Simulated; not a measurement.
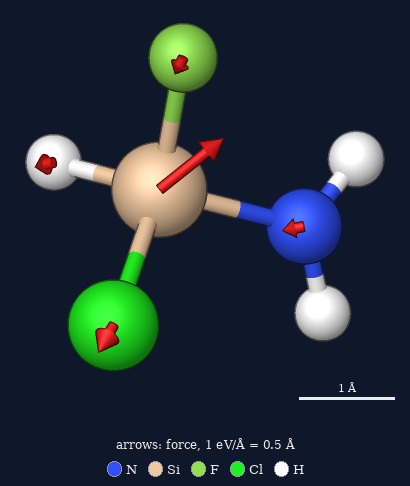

Starting geometry of SiNH₃ClF with the computed forces as red arrows. A ball-and-stick model, seen from a free direction.

The start comes from GFN2-xTB.

Theory: RKS PBE0-D4/def2-TZVP.

Input
```yaml
crystal:
  periodic: [false, false, false]
  atoms:
    - {symbol: N, position_ang: [-0.822060, -0.680130, -0.125970]}
    - {symbol: Si, position_ang: [0.504850, 0.375190, 0.078900]}
    - {symbol: F, position_ang: [0.893330, 0.211730, 1.629130]}
    - {symbol: Cl, position_ang: [-0.128860, 2.236010, -0.273700]}
    - {symbol: H, position_ang: [-1.397690, -0.645170, -0.950040]}
    - {symbol: H, position_ang: [-0.796020, -1.607060, 0.263590]}
    - {symbol: H, position_ang: [1.746440, 0.109430, -0.621900]}
basis:
  gaussian: {orbitals: def2-TZVP}
hamiltonian: {xc: pbe0, dispersion: d4}
relax: {f_tol: 0.005, max_steps: 150}
```

Launched with:
```bash
dft run in.yaml --threads 2 --pin off --events-out ev --progress --plain --max-ram 32768MiB --backend cpu
```

> What follows when this structure is relaxed?

It isn't relaxed: the largest force vector, on Si2, is 1.76 eV/Å. The final displacements have little in common with the starting forces (cosine between the two patterns 0.06). The energy falls by 2.23 kcal/mol in 14 accepted moves (15 points after the start). The largest force component goes from 1.2 to 0.00059 eV/Å. The line search rejected the trial step at point 8 of the run, counted from 0. The atom that moves furthest after the best rigid fit is H5 (0.75 Å). Largest moves by element: H 0.75 Å, F 0.27 Å, N 0.22 Å, Cl 0.19 Å, Si 0.06 Å. Among the contacts that change: Si2–Cl4 1.997 → 2.039 Å, N1–Si2 1.708 → 1.685 Å, Si2–H7 1.450 → 1.471 Å, Si2–F3 1.607 → 1.593 Å. Bond angles that change, for instance: N1–Si2–F3 103.9° → 114.5°, N1–Si2–H7 119.6° → 110.7°, F3–Si2–Cl4 110.0° → 105.8°.

A run of the PBE0-D4/def2-TZVP relaxation behind this (7 atoms in its input) took 86 s of wall time on 2 threads (processor not recorded). The program was a development build.
